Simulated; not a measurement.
**1T-TiSSe monolayer in a perpendicular field**

Wanted: the out-of-plane response of the 1T-TiSSe monolayer. A positive field points along +c.

Program: an electronic-structure code. Level of theory: plane-wave DFT, PBE-D3(BJ), built-in PAW (set soft_1); PAW set soft_1. Results are calculated unless marked as measured.

## 1. Set-up

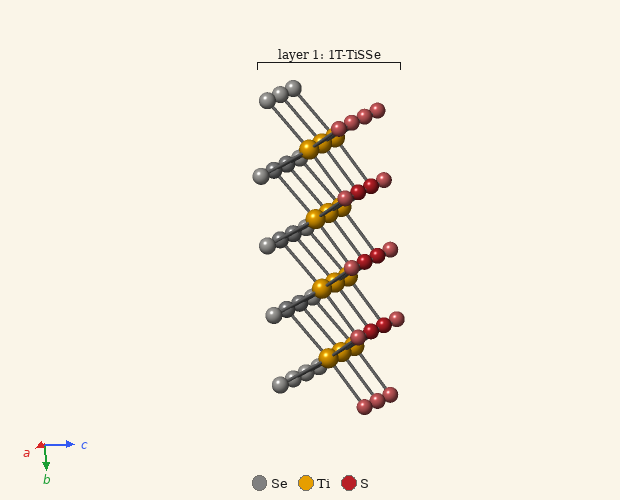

Start, viewed from the side, with the c axis across the page; selenium grey, titanium orange, sulfur red. 2×3×1 cells are drawn. Some periodic images of atoms are drawn too.

The cell holds 3 atoms: 1 Se, 1 Ti and 1 S. Its edges and angles: a = 3.475 Å, b = 3.475 Å, c = 37.555 Å, α = 90.0°, β = 90.0°, γ = 120.0°. Vacuum lies along c.

## 2. Relaxing the slab

The starting cell is a guess, so the in-plane lattice and the atoms are relaxed first, with the slab cut off from its images along the normal.

Contents of input.yaml:

```yaml
crystal:
  lattice:
    - [3.475, 0.0, 0.0]
    - [-1.7375, 3.0094382782, 0.0]
    - [0.0, 0.0, 37.5548114519]
  atoms:
    - { symbol: Se, position: [0.6666666667, 0.3333333333, 0.4566658528] }
    - { symbol: Ti, position: [0.0, 0.0, 0.5031721987] }
    - { symbol: S, position: [0.3333333333, 0.6666666667, 0.5433341472] }
  periodic: [true, true, false]
kpoints:
  mp_grid: { grid: [12, 12, 1] }
hamiltonian:
  xc: pbe
  dispersion: d3bj
  pseudopotentials: { kind: paw, paw: { folder: soft_1 } }
scf:
  occupations: { method: fermi_dirac, width: 0.05 }
  convergence: { dr2_threshold: 1.0e-09 }
relax:
  f_tol: 0.004
  max_steps: 90
  cell: {}
output:
  write_potential: true
  write_density: true
  volumetric_format: npy
```

Command:

```sh
dft run input.yaml --threads 2 --pin off --max-ram 3072MiB --backend cpu --events-out ev --progress --plain --runs-dir out
```

Numbers of over 12 decimals in the logs are rounded to 6 here.

Output:

```text
Warning: relax.cell: scf.convergence.dr2_threshold = 1e-9 eV is looser than the 1.70755281687e-10 eV advised for a relaxation that steers and ends on the stress (1e-10 eV for each atom of the cell: 3, times the square of relax.cell.stress_2d_tol = 0.05 N/m over 13.3 Å (the atoms' height at the walk's start and 5 Å past either face), 3.772e-2 GPa, over a crystal's default 0.05). What an SCF threshold leaves in a stress goes as its square root, and in the free energy as the threshold itself, and one threshold admits the most on a small cell: [figures from the program's tests cut] Set scf.convergence.dr2_threshold to 1.70755281687e-10 eV or tighter. [rest of the remark cut]
Engine: dft, aarch64-unknown-linux-gnu
Pseudopotentials: kind: paw
Pseudopotential: Se, paw, valence charge 16, recommended cutoff 420 eV (normal), soft_1/Se.paw
Pseudopotential: Ti, paw, valence charge 12, recommended cutoff 420 eV (normal), soft_1/Ti.paw
Pseudopotential: S, paw, valence charge 6, recommended cutoff 420 eV (normal), soft_1/S.paw
Functional definition: PBE
  parameter kappa = 0.804
  parameter beta = 0.066725
  exchange = pbe_x(kappa = kappa, mu = beta*pi^2/3)
  correlation = pbe_c(beta = beta)
Crystal: 3 atoms, lattice volume = 392.741 Å³
Basis set: ecut = 420 eV, 7643 PW (Γ), exchange–correlation on 48×48×512 points (8 copies of the dense FFT grid, shifted against one another)
Bands: 21, of which v1, the nominal top of the filled ones, is band 17 counted from 1 (16 counted from 0)
Symmetry: 6 space group operations
Space group: P3m1 (ITA 156), of the structure as read, at distance tolerance 7.3e-5 Å
k-points: 19 of 144 (time reversal used)
Non-local potential: Se, projectors of the file, l = 0: 2, l = 1: 2, l = 2: 3, l = 3: 1
Non-local potential: Ti, projectors of the file, l = 0: 3, l = 1: 2, l = 2: 3, l = 3: 1
Non-local potential: S, projectors of the file, l = 0: 2, l = 1: 2, l = 2: 1
PAW form: soft (Blöchl's): semilocal exchange-correlation on the pseudo side does not see the compensation charge
PAW one-centre angular grid: Se, 590 points (default); XC on 64 Gauss nodes
PAW one-centre angular grid: Ti, 590 points (default); XC on 64 Gauss nodes
PAW one-centre angular grid: S, 110 points (default); XC on 64 Gauss nodes
Initial density: superposition of atomic densities (neutral atoms: chi_scale 0, normalization atom)
Initial wavefunctions: pseudopotential atomic-orbital guess
Functional: x = pbe(κ = 0.804, μ = 0.219515), c = pbe(β = 0.066725)
SCF iter   1: F=—  HF=-8875.787209 eV  |F-HF|=—  |Δ(HF+E_count)|=         —  Δρ=2.55e-2  dr2=3.50e0  ethr=3.10e-3  ⟨swp⟩=15.9  Hψ=3164  notcnv=0
preconditioner: auto → LDOS  [insulator: Δε(μ)=0.248 eV  Ē_g=7.235 eV  σ=0.050 eV  W_gap=0.70  n_scr=20 (ndim 8)  ℏωp=7.5 eV  f_vac=0.802  D(μ)=0.49/eV (n_scr^D=4)  ε∞_Penn≈2.1  β→1.0]
SCF iter   2: F=—  HF=-8877.399369 eV  |F-HF|=—  |Δ(HF+E_count)|=    1.61e0  Δρ=6.64e-2  dr2=2.96e1  ethr=3.10e-3  ⟨swp⟩=5.0  Hψ=1256  notcnv=0  recentre
SCF iter   3: F=—  HF=-8875.292844 eV  |F-HF|=—  |Δ(HF+E_count)|=    2.11e0  Δρ=1.59e-2  dr2=1.61e0  ethr=3.10e-3  ⟨swp⟩=4.5  Hψ=1294  notcnv=0
SCF iter   4: F=—  HF=-8875.121119 eV  |F-HF|=—  |Δ(HF+E_count)|=   1.72e-1  Δρ=5.37e-3  dr2=2.54e-1  ethr=3.10e-3  ⟨swp⟩=2.6  Hψ=654  notcnv=0
SCF iter   5: F=—  HF=-8875.092085 eV  |F-HF|=—  |Δ(HF+E_count)|=   2.90e-2  Δρ=2.52e-3  dr2=4.12e-2  ethr=7.47e-4  ⟨swp⟩=2.8  Hψ=643  notcnv=0
SCF iter   6: F=—  HF=-8875.087272 eV  |F-HF|=—  |Δ(HF+E_count)|=   4.81e-3  Δρ=4.34e-4  dr2=1.72e-3  ethr=1.21e-4  ⟨swp⟩=3.1  Hψ=745  notcnv=0
SCF iter   7: F=—  HF=-8875.087175 eV  |F-HF|=—  |Δ(HF+E_count)|=   9.73e-5  Δρ=9.97e-5  dr2=6.19e-5  ethr=5.05e-6  ⟨swp⟩=2.9  Hψ=646  notcnv=0
SCF iter   8: F=—  HF=-8875.087205 eV  |F-HF|=—  |Δ(HF+E_count)|=   3.05e-5  Δρ=2.89e-5  dr2=5.41e-6  ethr=1.82e-7  ⟨swp⟩=3.4  Hψ=777  notcnv=0
SCF iter   9: F=—  HF=-8875.087203 eV  |F-HF|=—  |Δ(HF+E_count)|=   1.67e-6  Δρ=7.04e-6  dr2=2.00e-7  ethr=1.59e-8  ⟨swp⟩=2.6  Hψ=689  notcnv=0
SCF iter  10: F=—  HF=-8875.087181 eV  |F-HF|=—  |Δ(HF+E_count)|=   2.23e-5  Δρ=1.94e-6  dr2=1.55e-8  ethr=5.89e-10  ⟨swp⟩=2.8  Hψ=794  notcnv=0
SCF iter  11: F=—  HF=-8875.087181 eV  |F-HF|=—  |Δ(HF+E_count)|=   3.48e-8  Δρ=8.56e-7  dr2=3.72e-9  ethr=4.54e-11  ⟨swp⟩=3.3  Hψ=889  notcnv=0
SCF iter  12: F=-8875.087181 eV  HF=-8875.087181 eV  |F-HF|=1.20e-9  |Δ(HF+E_count)|=   7.10e-9  Δρ=1.49e-7  dr2=1.57e-10  ethr=2.94e-12  ⟨swp⟩=11.9  Hψ=2864  notcnv=0
SCF 1 converged in 12 iterations: F = -8875.087181 eV  dr2 = 1.57e-10
  greatest PAW one-centre occupation: 1.000 electrons in one spin orbital (limit 2), on the Se atom at site 0 (counted from 0), in its partial waves of l = 2
relax step   1: F+E_penalty+E_count = -8875.08718119 eV  Δ(F+E_penalty+E_count) = +0.000e0 eV  max|allowed force component| = 1.681e0 eV/Å  Δτ_max = 0.0000 Å  P = -4.323 N/m  Ω = 392.741 Å³  fix = [c, alpha, beta]  reactions: c +0.000 N/m  (12 SCF iters, accepted)
Crystal: 3 atoms, lattice volume = 389.614 Å³
Basis set: ecut = 420 eV, 7571 PW (Γ), exchange–correlation on 48×48×512 points (8 copies of the dense FFT grid, shifted against one another)
Initial density: handed on by an earlier stage of this run
Initial wavefunctions: those handed on with the density
iter 1 solved again at ethr=9.57e-4 eV; its pass at ethr=3.10e-3 eV (dr2=3.25e-1 eV) is discarded
SCF iter   1: F=—  HF=-8875.348853 eV  |F-HF|=—  |Δ(HF+E_count)|=         —  Δρ=5.67e-3  dr2=3.30e-1  ethr=9.57e-4  ⟨swp⟩=1.8  Hψ=3313  notcnv=0
preconditioner: auto → LDOS  [insulator: Δε(μ)=0.261 eV  Ē_g=6.808 eV  σ=0.050 eV  W_gap=0.70  n_scr=20 (ndim 8)  ℏωp=7.5 eV  f_vac=0.820  D(μ)=0.49/eV (n_scr^D=4)  ε∞_Penn≈2.2  β→1.0]
SCF iter   2: F=—  HF=-8875.503518 eV  |F-HF|=—  |Δ(HF+E_count)|=   1.55e-1  Δρ=1.19e-2  dr2=1.53e0  ethr=9.57e-4  ⟨swp⟩=5.2  Hψ=892  notcnv=0  defer=4  recentre
SCF iter   3: F=—  HF=-8875.311617 eV  |F-HF|=—  |Δ(HF+E_count)|=   1.92e-1  Δρ=2.36e-3  dr2=7.16e-2  ethr=9.57e-4  ⟨swp⟩=3.9  Hψ=883  notcnv=0
SCF iter   4: F=—  HF=-8875.304642 eV  |F-HF|=—  |Δ(HF+E_count)|=   6.97e-3  Δρ=6.34e-4  dr2=3.56e-3  ethr=2.11e-4  ⟨swp⟩=3.0  Hψ=691  notcnv=0
SCF iter   5: F=—  HF=-8875.304387 eV  |F-HF|=—  |Δ(HF+E_count)|=   2.55e-4  Δρ=2.06e-4  dr2=1.96e-4  ethr=1.05e-5  ⟨swp⟩=3.1  Hψ=678  notcnv=0
SCF iter   6: F=—  HF=-8875.304404 eV  |F-HF|=—  |Δ(HF+E_count)|=   1.71e-5  Δρ=7.07e-5  dr2=1.30e-5  ethr=5.75e-7  ⟨swp⟩=3.3  Hψ=714  notcnv=0
SCF iter   7: F=—  HF=-8875.304404 eV  |F-HF|=—  |Δ(HF+E_count)|=   7.67e-7  Δρ=3.24e-5  dr2=5.50e-6  ethr=3.82e-8  ⟨swp⟩=3.4  Hψ=830  notcnv=0
[...]
iter 1 solved again at ethr=4.77e-6 eV; its pass at ethr=3.10e-3 eV (dr2=1.62e-3 eV) is discarded
SCF iter   1: F=—  HF=-8875.316506 eV  |F-HF|=—  |Δ(HF+E_count)|=         —  Δρ=4.97e-4  dr2=1.65e-3  ethr=4.77e-6  ⟨swp⟩=3.0  Hψ=2884  notcnv=0
preconditioner: auto → LDOS  [insulator: Δε(μ)=0.276 eV  Ē_g=6.936 eV  σ=0.050 eV  W_gap=0.70  n_scr=20 (ndim 8)  ℏωp=7.5 eV  f_vac=0.818  D(μ)=0.47/eV (n_scr^D=4)  ε∞_Penn≈2.2  β→1.0]
SCF iter   2: F=—  HF=-8875.317082 eV  |F-HF|=—  |Δ(HF+E_count)|=   5.76e-4  Δρ=3.81e-4  dr2=8.08e-3  ethr=4.77e-6  ⟨swp⟩=3.0  Hψ=742  notcnv=0  recentre
SCF iter   3: F=—  HF=-8875.316378 eV  |F-HF|=—  |Δ(HF+E_count)|=   7.04e-4  Δρ=2.39e-4  dr2=9.02e-4  ethr=4.77e-6  ⟨swp⟩=2.6  Hψ=587  notcnv=0
SCF iter   4: F=—  HF=-8875.316320 eV  |F-HF|=—  |Δ(HF+E_count)|=   5.79e-5  Δρ=8.50e-5  dr2=2.72e-5  ethr=2.65e-6  ⟨swp⟩=2.3  Hψ=474  notcnv=0
SCF iter   5: F=—  HF=-8875.316329 eV  |F-HF|=—  |Δ(HF+E_count)|=   8.83e-6  Δρ=2.13e-5  dr2=1.20e-6  ethr=8.00e-8  ⟨swp⟩=2.8  Hψ=648  notcnv=0
SCF iter   6: F=—  HF=-8875.316308 eV  |F-HF|=—  |Δ(HF+E_count)|=   2.16e-5  Δρ=6.09e-6  dr2=9.90e-8  ethr=3.52e-9  ⟨swp⟩=3.3  Hψ=744  notcnv=0
SCF iter   7: F=—  HF=-8875.316308 eV  |F-HF|=—  |Δ(HF+E_count)|=   2.15e-7  Δρ=2.27e-6  dr2=3.51e-8  ethr=2.91e-10  ⟨swp⟩=3.7  Hψ=906  notcnv=0
SCF iter   8: F=—  HF=-8875.316308 eV  |F-HF|=—  |Δ(HF+E_count)|=   1.24e-8  Δρ=6.12e-7  dr2=3.47e-9  ethr=1.03e-10  ⟨swp⟩=2.8  Hψ=594  notcnv=0
SCF iter   9: F=-8875.316308 eV  HF=-8875.316308 eV  |F-HF|=2.19e-9  |Δ(HF+E_count)|=   6.79e-9  Δρ=1.32e-7  dr2=1.08e-10  ethr=2.94e-12  ⟨swp⟩=12.6  Hψ=3076  notcnv=0
SCF 3 converged in 9 iterations: F = -8875.316308 eV  dr2 = 1.08e-10
relax step   3: F+E_penalty+E_count = -8875.31630776 eV  Δ(F+E_penalty+E_count) = -1.192e-2 eV  max|allowed force component| = 6.418e-1 eV/Å  Δτ_max = 0.0121 Å  P = +0.188 N/m  Ω = 389.605 Å³  energy of the carried Pulay correction = +6.266e-5 eV  fix = [c, alpha, beta]  reactions: c +0.000 N/m  (9 SCF iters, accepted)
[...]
relax step   4: F+E_penalty+E_count = -8875.34192574 eV  Δ(F+E_penalty+E_count) = -2.562e-2 eV  max|allowed force component| = 2.965e-2 eV/Å  Δτ_max = 0.0561 Å  P = -0.343 N/m  Ω = 385.047 Å³  energy of the carried Pulay correction = +1.547e-4 eV  fix = [c, alpha, beta]  reactions: c -0.000 N/m  (9 SCF iters, accepted)
[...]
relax step   5: F+E_penalty+E_count = -8875.34262806 eV  Δ(F+E_penalty+E_count) = -7.023e-4 eV  max|allowed force component| = 1.710e-2 eV/Å  Δτ_max = 0.0030 Å  P = -0.082 N/m  Ω = 383.047 Å³  energy of the carried Pulay correction = +1.954e-4 eV  fix = [c, alpha, beta]  reactions: c -0.000 N/m  (7 SCF iters, accepted)
[...]
relax step   6: F+E_penalty+E_count = -8875.34270807 eV  Δ(F+E_penalty+E_count) = -8.001e-5 eV  max|allowed force component| = 7.328e-4 eV/Å  Δτ_max = 0.0019 Å  P = -0.001 N/m  Ω = 382.268 Å³  energy of the carried Pulay correction = +2.113e-4 eV  fix = [c, alpha, beta]  reactions: c -0.000 N/m  (6 SCF iters, accepted)
Initial wavefunctions: pseudopotential atomic-orbital guess (no wavefunctions were taken with the density)
iter 1 solved again at ethr=2.33e-7 eV; its pass at ethr=3.10e-3 eV (dr2=7.91e-5 eV) is discarded
SCF iter   1: F=—  HF=-8875.342405 eV  |F-HF|=—  |Δ(HF+E_count)|=         —  Δρ=1.12e-5  dr2=9.04e-8  ethr=2.33e-7  ⟨swp⟩=5.5  Hψ=4676  notcnv=0
preconditioner: auto → LDOS  [metal: Δε(μ)=0.072 eV  Ē_g=6.934 eV  σ=0.050 eV  W_gap=0.32  n_scr=20 (ndim 8)  ℏωp=7.6 eV  f_vac=0.816  D(μ)=0.89/eV (n_scr^D=6)  β→1.0]
SCF iter   2: F=—  HF=-8875.342431 eV  |F-HF|=—  |Δ(HF+E_count)|=   2.62e-5  Δρ=5.61e-6  dr2=1.18e-7  ethr=2.66e-10  ⟨swp⟩=4.7  Hψ=1211  notcnv=0
SCF iter   3: F=—  HF=-8875.342431 eV  |F-HF|=—  |Δ(HF+E_count)|=   5.80e-8  Δρ=2.45e-6  dr2=3.61e-8  ethr=2.66e-10  ⟨swp⟩=2.5  Hψ=759  notcnv=0
SCF iter   4: F=—  HF=-8875.342431 eV  |F-HF|=—  |Δ(HF+E_count)|=   2.03e-8  Δρ=8.38e-7  dr2=3.79e-9  ethr=1.06e-10  ⟨swp⟩=3.1  Hψ=696  notcnv=0
SCF iter   5: F=-8875.342431 eV  HF=-8875.342431 eV  |F-HF|=2.70e-9  |Δ(HF+E_count)|=   5.03e-9  Δρ=1.38e-7  dr2=1.42e-10  ethr=2.94e-12  ⟨swp⟩=13.7  Hψ=3689  notcnv=0
SCF 7 converged in 5 iterations: F = -8875.342431 eV  dr2 = 1.42e-10
relax step   7: F+E_penalty+E_count = -8875.34243104 eV  Δ(F+E_penalty+E_count) = +2.770e-4 eV  max|allowed force component| = 7.327e-4 eV/Å  Δτ_max = 0.0000 Å  P = +0.004 N/m  Ω = 382.268 Å³  fix = [c, alpha, beta]  reactions: c +0.000 N/m  stress off target by 4.02e-3 N/m on what of the cell is left free  SCF on the basis re-selected at this cell (its energy is not comparable with the rows above)  (5 SCF iters)
basis re-selected at this cell: Δ(F+E_penalty+E_count) = +2.770e-4 eV, ΔP = +0.005 N/m vs the last step (what re-selecting the basis moved, of the pressure what is left beyond the Pulay correction that the steps carried, after the strain that the cell walked since its last selection, with what the two solves' SCF thresholds leave and, on support functions, any second-order correction that the steps lacked; it is no m [...]
WARN: The output density's exchange-correlation potential varies sharply where the density is thin. Do not read a vacuum level from v_tot or v_xc, or from such a field of the output density. On a cell that repeats whose density bears no net charge and no dipole along the vacuum's axis use v_es (v_loc + v_h of the components); under efield.dipole_correction with no amplitude use v_es + v_field, which holds any externa [...]
SCF converged after 5 iterations
Free energy (F): -8875.342431 eV
Harris-Foulkes:  -8875.342431 eV  (|F-HF|=2.70e-9)
Internal energy: -8875.335507 eV  (E = F + TS)
E sigma→0 (E₀):  -8875.338969 eV
Entropy (-TS):   -0.006924 eV (-2.308 meV/atom)
Fermi energy:    -5.436069 eV
--- Per-component energies (eV) ---
  E_band       = -1058.653939
  E_kinetic    = 496.076745
  E_local      = -85580.073951  (includes V_loc(G=0)·N_el)
  E_nonlocal   = -260.532416
  E_hartree    = 42487.345826
  E_xc         = -290.783509
  E_vxc        = -319.303480  (∫ρ·V_xc dr)
  E_paw        = -3779.562738  (= ΣΔE_a)
  E_vpaw       = -369.512660  (= ΣTr[D̂ρ^β])
  E_aug_tail   = -0.000435  (compensation charges beyond the density's cutoff)
  E_ewald      = 38053.070465
  E_disp       = -0.875496  (pairwise vdW)
  E_smearing   = -0.006924  (= −TS)
  E_closure    = -0.000000  (closes the sum)
  Σ components = -8875.342431   (vs F -8875.342431, Δ=0.00e0)
--- Forces (eV/Å), atoms counted from 1 ---
  atom   1  Se     0.00000000     0.00000000     0.00021952
  atom   2  Ti     0.00000000    -0.00000000    -0.00073227
  atom   3  S      0.00000000    -0.00000000     0.00051417
  max |Σ_I F_I| component: 1.43e-6 eV/Å
--- 2D stress c σ (N/m, compression-positive) ---
        0.004021      -0.000000       0.000000
       -0.000000       0.004021       0.000000
        0.000000       0.000000       0.000000
  P = ½ c Tr σ = 0.0040 N/m
--- Band table (eV; the first three rows and the last of 19) ---
  k-point 0: bands = [... 13 lower, -8.0662, -7.0723, -4.9772, -4.9772, -4.9435, -4.9435, -4.4367, -1.8041]
  k-point 1: bands = [... 13 lower, -8.0467, -6.8539, -5.8186, -5.5008, -4.7770, -4.4459, -4.1882, -2.1585]
  k-point 2: bands = [... 13 lower, -8.0075, -7.0725, -6.5453, -5.9694, -4.8833, -4.0691, -3.9498, -2.6196]
  k-point 18: bands = [... 13 lower, -9.4813, -8.2415, -7.9281, -7.7872, -4.2215, -3.9655, -3.8591, -2.4536]
  the weakly bound empty levels are not read free of the cell's end (no_gap_told)
--- Relaxed structure (6 steps of the walk, 6 accepted, 1 SCFs on fresh bases) ---
  F+E_penalty+E_count = -8875.34243104 eV   max|allowed force component| = 7.327e-4 eV/Å   (the final SCF, on the basis selected at the relaxed cell)
  cell:  # Å, volume = 382.2684 Å³
    - [3.428358, 0, 0]
    - [-1.714179, 2.969045, 0]
    - [0, 0, 37.5548114519]
  atoms:
    - { symbol: Se, position: [0.666667, 0.333333, 0.460028] }
    - { symbol: Ti, position: [0, 0, 0.503557] }
    - { symbol: S, position: [0.333333, 0.666667, 0.539587] }
```

The job ended after 64 s (2 threads of Arm Neoverse V1, shared host; peak memory 0.61 GiB; 2.1 min of CPU time).

Step by step:

| step | energy less that of the first step (eV) | largest force component (eV/Å) | volume (Å³) |
| --- | --- | --- | --- |
| 1 | 0.0000 | 1.6810 | 392.74 |
| 2 | -0.2172 | 0.8102 | 389.61 |
| 3 | -0.2291 | 0.6418 | 389.61 |
| 4 | -0.2547 | 0.0297 | 385.05 |
| 5 | -0.2554 | 0.0171 | 383.05 |
| 6 | -0.2555 | 0.0007 | 382.27 |
| 7* | -0.2552 | 0.0007 | 382.27 |

Relaxation steps marked * repeat the geometry before them on a plane-wave basis chosen anew for their cell, so energy and pressure can jump there.

The run keeps the 6 symmetry operations that it works with, so distortions that break them were not tested.

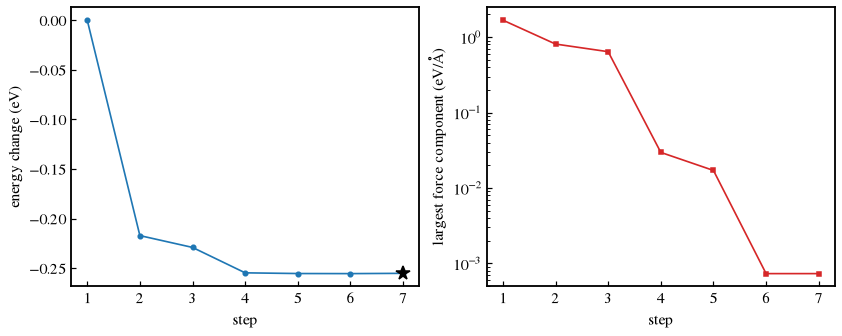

Energy and largest force along the relaxation. Stars mark steps on a basis chosen anew.

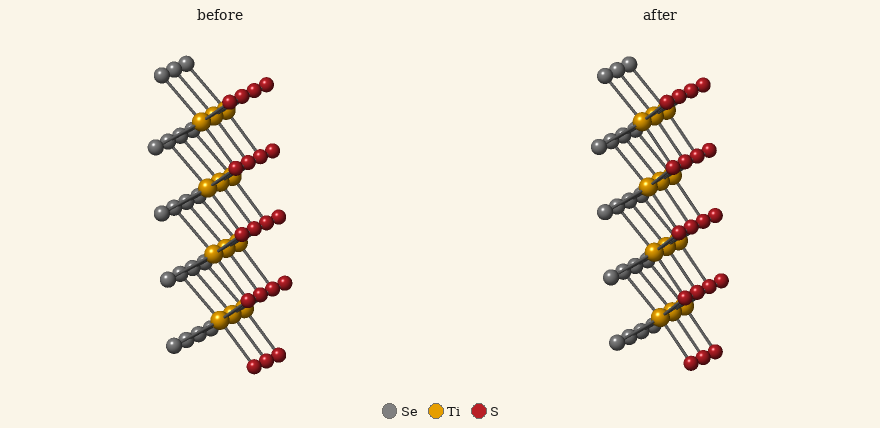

The structure before and after the relaxation, drawn at the same scale.

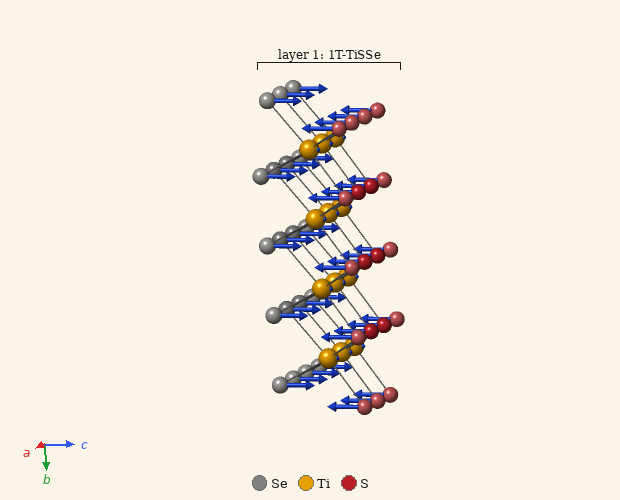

Displacements in the relaxation, exaggerated, measured against the changing cell; the longest in the cell stands for 0.14 Å. 2×3×1 cells are drawn. Some periodic images of atoms are drawn too.

| cell as run | before | after | change |
| --- | --- | --- | --- |
| a (Å) | 3.475 | 3.428 | -1.3 % |
| b (Å) | 3.475 | 3.428 | -1.3 % |

The atoms that moved most (Å, along periodic axes as changes of fractional coordinates times the final cell, across vacuum about the mean position):

| atom | dx | dy | dz | length |
| --- | --- | --- | --- | --- |
| S3 | 0.000 | 0.000 | -0.141 | 0.141 |
| Se1 | 0.000 | 0.000 | 0.126 | 0.126 |
| Ti2 | 0.000 | 0.000 | 0.014 | 0.014 |

Final coordinates:

```xyz
3
Lattice="3.4284 0.0000 0.0000 -1.7142 2.9690 0.0000 0.0000 0.0000 37.5548" Properties=species:S:1:pos:R:3
Se    1.7142    0.9897   17.2763
Ti    0.0000    0.0000   18.9110
S     0.0000    1.9794   20.2641
```

Numbers from this step:

* energy at zero smearing: -8875.3390 eV

The lattice constant a goes from 3.475 to 3.428 Å.

(Continued in part 2 of 2.)

[Logs are printed without paths, hosts, clocks, repeated set-up lines and the standing remarks that a program may print on its own settings, such as how far it seeks lower states.]

[Hosts, paths, dates, database ids (printed as entryN), source tags and the programs' standing remarks are cut or masked in the printed files.]

[Maps of the electrostatic potential energy from the program leave out the sawtooth potential of an applied field or a dipole correction, so their vacuum need not be flat; planar profiles and work functions include it.]
